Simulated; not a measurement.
The input:

```
crystal:
  lattice:
    - [3.2495715321, 0.0, 0.0]
    - [0.0, 3.2495715321, 0.0]
    - [0.0, 0.0, 3.2495715321]
  atoms:
    - { symbol: Ta, position: [0.0, 0.0, 0.0] }
    - { symbol: O, position: [0.5, 0.5, 0.0] }
    - { symbol: O, position: [0.0, 0.5, 0.5] }
    - { symbol: O, position: [0.5, 0.0, 0.5] }
basis:
  ecutwfc: 420
kpoints:
  mp_grid: { grid: [14, 14, 14] }
  band_path:
    path:
      - [[0.0, 0.0, 0.0], [0.0, 0.5, 0.0], [0.5, 0.5, 0.0], [0.0, 0.0, 0.0], [0.5, 0.5, 0.5], [0.0, 0.5, 0.0]]
      - [[0.5, 0.5, 0.5], [0.5, 0.5, 0.0]]
    npoints: 14
hamiltonian:
  xc: pbe
scf:
  occupations: { method: gaussian, width: 0.1 }
  n_extra_bands: 10
output:
  forces: true
  stress: true
  eigenvalues: true
  populations: true
  dos: { projected: true, de: 0.02, nscf_kmesh: { grid: [17, 17, 17] } }
  bader: true
  write_density: true
  write_potential: true
  elf: true
  volumetric_format: npy
```

Command:
```bash
dft run input.yaml --threads 1 --pin off --max-ram 2048MiB --backend cpu --events-out ev --progress --plain --runs-dir out
```

What will the band structure and density of states look like? The path is Γ–X–M–Γ–R–X|R–M.

A metal: bands cross the Fermi level along this path. Bands cross the Fermi level on every line of the path. At X the nearest levels lie 0.88 eV below and 1.05 eV above the Fermi level. The density of states at the Fermi level is about 3.2 per eV and cell (mean within 0.25 eV), or 0.8 per atom.

The structure is an invented one, so it need not be a known or stable phase. The electron count is odd and the run has no spin polarisation, so a magnetic state may lie lower. Spin-orbit coupling is left out, which matters for Ta.

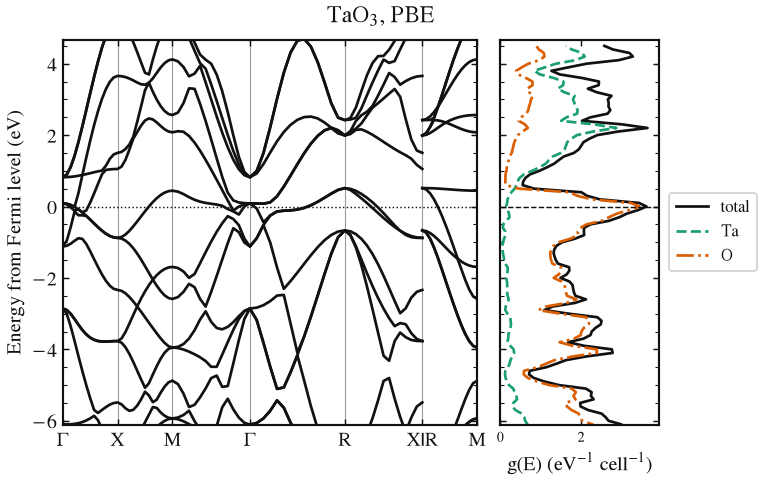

Band structure and density of states. Energies are counted from the Fermi level. The partial curves are projected on Löwdin-orthogonalised atomic shells.

Cost: the PBE single point behind this (4 atoms in its input) needed 39 s of wall time on one thread of Arm Neoverse V1, with a peak memory of 0.35 GiB. The host was shared with other jobs. The program was a development build.
